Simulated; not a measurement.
**CH$_{4}$BIMg: density, localisation and related maps**

```xyz
8

C    -1.5472   -1.1910    0.4965
B    -1.9650   -2.6221    0.5160
I    -0.5462   -1.4127   -4.0874
Mg   -1.1537   -1.5206   -1.6065
H    -1.1424   -3.5074    0.6716
H    -3.1023   -2.9413    0.2170
H    -0.5607   -0.8721    0.8687
H    -2.2854   -0.3739    0.4682
```

Geometry: PBE0-D3(BJ)/def2-SVP; core potentials replace the inner electrons of I.

The calculation used isolated molecule in a Gaussian basis; Kohn-Sham density functional theory, functional PBE0.

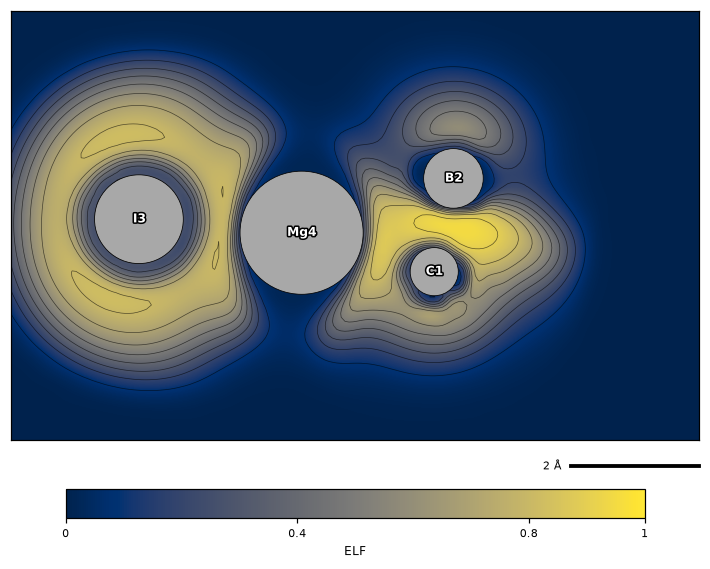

Figure 1. Electron localisation function on the plane of atoms C1, Mg4 and B2. Grey discs cover the atomic cores.

> What do the fields say about this system?

- Atoms in the plane: C, B, I and Mg.
- C–B (1.49 Å): the ELF peaks at about 0.95 between the atoms; localised, covalent bonding.
- C–Mg (2.16 Å): the ELF peaks at about 0.85 in the valence shell of C, 0.8 Å from its nucleus, and is about 0.65 at the midpoint.
- Mg–B (2.53 Å): the ELF peaks at about 0.80 in the valence shell of B, 1.2 Å from its nucleus, and is about 0.75 at the midpoint.
- Mg–I (2.56 Å): the ELF peaks at about 0.80 in the valence shell of I, 1.3 Å from its nucleus, and falls to about 0.05 next to Mg; an ionic contact with no shared pair.

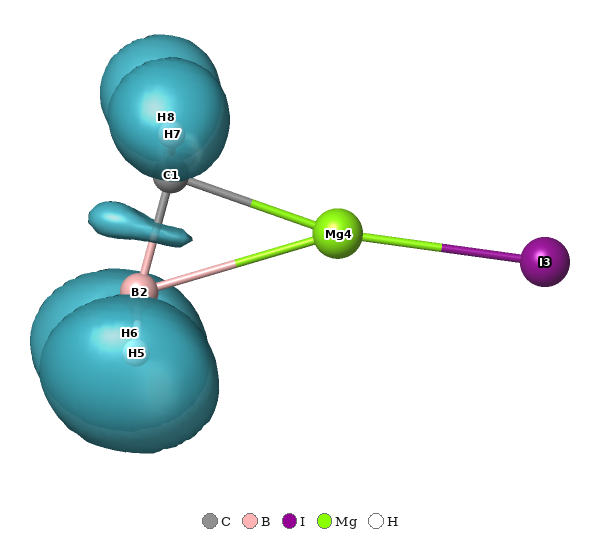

Figure 2. Isosurface of the ELF at 0.9 (cyan), seen across its widest extent. Core shells and regions of very low density are left out.

> What do the ELF domains correspond to?

The surface consists of one region between bonded B–C atoms (shared pairs) and four regions around hydrogen nuclei.

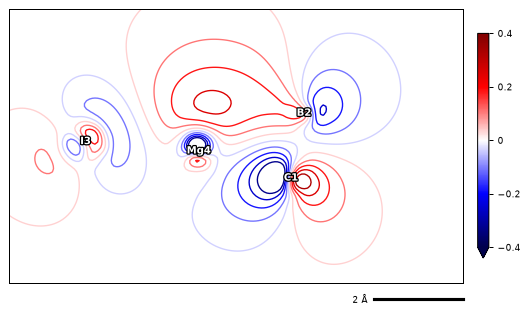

Figure 3. The LUMO on the plane of atoms B2, Mg4 and I3 (values in Å⁻³ᐟ²; the overall sign is arbitrary).

> Describe this orbital and give its energy.

Its weight (Hirshfeld) is mainly on Mg4 (about 45 %), B2 (about 15 %), C1 (about 15 %) and I3 (about 10 %). Its energy is −1.59 eV.

The run behind this (8 atoms in its input) needed 29 s on one thread of AMD EPYC (Zen 3). The command was `dft run input.yaml --threads 1 --pin off --max-ram 2610MiB --events-out events.jsonl --progress --plain --runs-dir runs`. The host was shared, and the program was a development build.
